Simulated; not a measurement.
```sh
dft run in.yaml --threads 2 --pin off --events-out ev --progress --plain --max-ram 4352MiB
```

```yaml
crystal:
  periodic: [false, false, false]
  atoms:
    - {symbol: Si, position_ang: [-1.493571, 0.565357, -0.304316]}
    - {symbol: Si, position_ang: [-0.040347, -1.156027, 0.149965]}
    - {symbol: S, position_ang: [1.460494, 0.172505, 1.332401]}
    - {symbol: H, position_ang: [-2.609467, 0.285743, -1.235055]}
    - {symbol: H, position_ang: [-0.664826, 1.918194, -1.520887]}
    - {symbol: H, position_ang: [-1.893832, 1.544820, 0.732512]}
    - {symbol: H, position_ang: [0.745574, -1.197781, -1.124918]}
    - {symbol: H, position_ang: [-1.326022, 2.314770, -1.457854]}
    - {symbol: H, position_ang: [2.147099, -0.793595, 1.977493]}
    - {symbol: H, position_ang: [2.458998, 0.417412, 0.459387]}
basis:
  gaussian: {orbitals: def2-TZVPP}
total_charge: 1
hamiltonian: {xc: pbe0, dispersion: d4}
output: {orbitals: {seedname: orbitals}}
```

Work out the structure from the coordinates.

The species is H7SSi2(+). Judged by distances it falls into 2 fragments: H5SSi2, H2. This geometry has C1 symmetry. Coordination, clear cases only: 1 Si trigonal pyramidal; 1 S trigonal pyramidal.

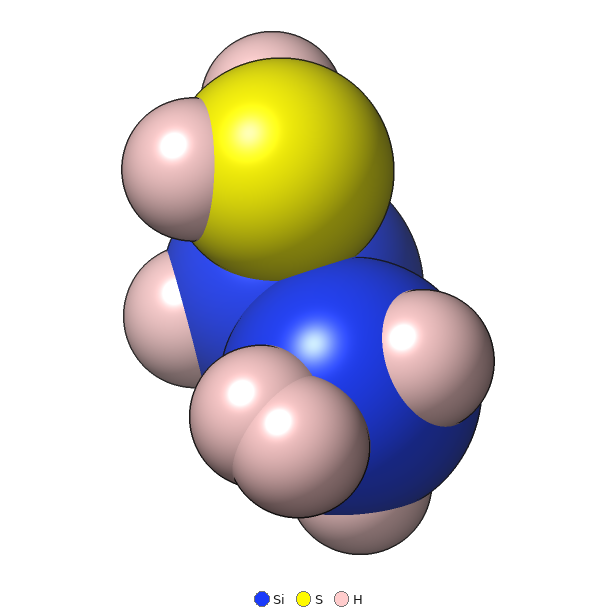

Timing: the PBE0-D4/def2-TZVPP run behind this (10 atoms in its input) took 4 s of wall time on 2 threads of Arm Neoverse V1. The host was shared, and the program was a development build.
